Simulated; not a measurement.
# Density of states of amorphous Ge₂Sb₂Te₅ with 16 at. % C by PBE and r²SCAN

Amorphous Ge₂Sb₂Te₅ with 16 at. % C. The cell has 86 atoms. It was melted and quenched with a machine-learned potential, then relaxed with PBE. The same atoms were then run with PBE and r²SCAN, each at the Γ point alone. Each curve has its zero at its own highest filled level.

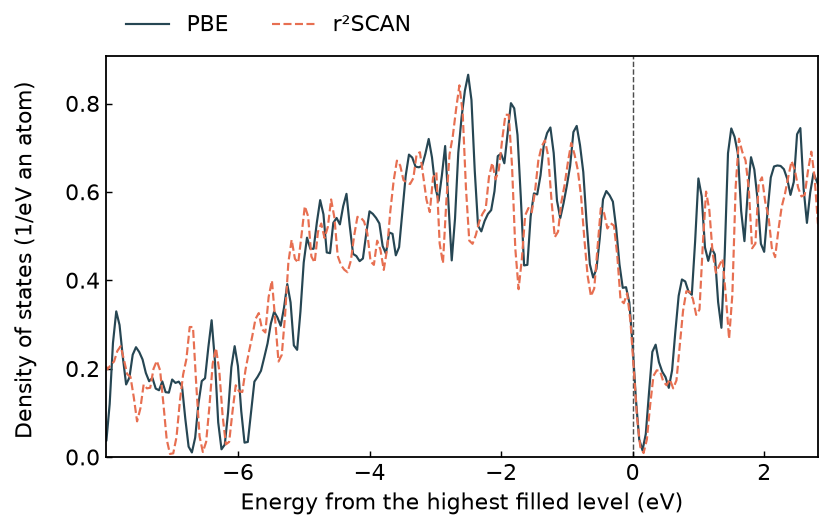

| functional | gap (eV) |
| --- | --- |
| PBE | 0.29 |
| r²SCAN | 0.31 |

From PBE to r²SCAN the gap grows by 0.02 eV, from 0.29 to 0.31 eV. Spin–orbit coupling is left out.

Values given without a source come from calculations.

Run times and hardware (SCF and DOS, Ge8Sb8Te20C7, 86 atoms, k-mesh 1×1×1), all on 4 threads of Intel Xeon Platinum 8175M at 2.50GHz (Skylake/Cascade Lake), shared host:

| level | cutoff | wall time |
| --- | --- | --- |
| PBE+D3(BJ) | 420 eV | 38 s |
| r2SCAN+D3(BJ) | 500 eV | 1.7 min |
